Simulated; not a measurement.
System: CBClSi.

```tsv
atom	x (Å)	y (Å)	z (Å)
C	0.0000	0.0000	-0.7434
B	0.0000	0.0000	0.6276
Cl	0.0000	0.0000	-2.3748
Si	0.0000	0.0000	2.4905
```

Geometry: PBE-D3(BJ)/def2-SVP.

All numbers below come from an electronic-structure code, isolated molecule in a Gaussian basis; Kohn-Sham density functional theory, functional PBE0.

**Predict the electron density and electron localisation function between the atoms.**

C–B (1.37 Å): the density is about 1.8 e/Å³ at the midpoint; the ELF peaks at about 0.85 between the atoms: localised, covalent bonding.
C–Cl (1.63 Å): ρ at the midpoint is about 1.7 e/Å³; the ELF peaks at about 0.90 between the atoms (localised, covalent bonding).
Si–B (1.86 Å): ρ is about 0.91 e/Å³ halfway; the ELF peaks at about 0.95 between the atoms; a covalent bond.

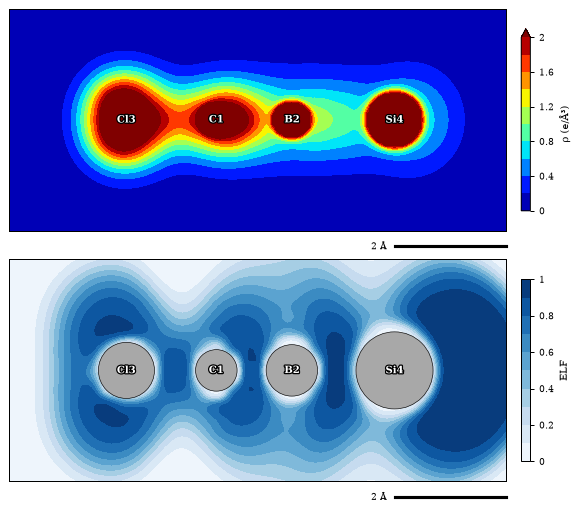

Computed electron density and electron localisation function on a plane that holds the molecular axis, in this order. Grey discs cover the atomic cores in the ELF map. 

Time and hardware: the run behind this (4 atoms in its input) took 9.6 s of wall time on one thread of Intel Xeon at 2.5 GHz (Skylake/Cascade Lake). The host was shared, so the time is rough. The program was a development build.
